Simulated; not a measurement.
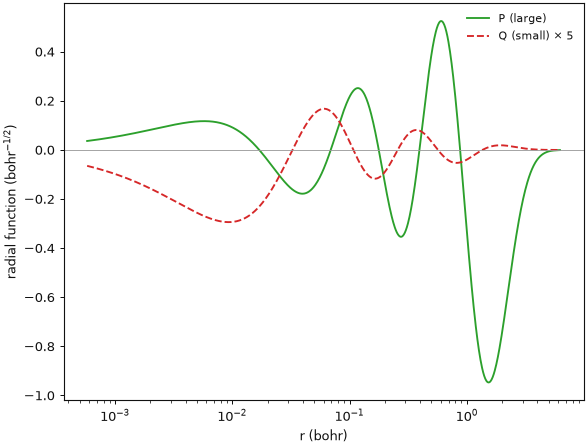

System: Fr⁵⁺ (Z = 87, 82 electrons), configuration [Xe] 4f14 5d10 6s1 6p3 (6p1/2: 2, 6p3/2: 1). Theory: Dirac Kohn-Sham, BLYP, spin-unpolarised, spherical densities, finite nucleus (computed with the in-house radial solver).

The plot shows the large and small radial components of one occupied spinor.

### Which spinor (n, l, j) is it?

It is 6s1/2. The spinor has κ = −1: the large component has l = 0 and 5 radial nodes (r = 0.0170, 0.0691, 0.178, 0.395 and 0.878 bohr), the small one has l = 1. The small component carries 0.023 % of the norm; ⟨r⟩ = 1.65 bohr and the eigenvalue is −77.9 eV. The nodes of P give n − l − 1 and its extent picks the shell; Q has as many nodes as P for κ < 0 and one more for κ > 0.

Timing: the run behind this needed 0.17 s (wall time) on one thread (processor not recorded).
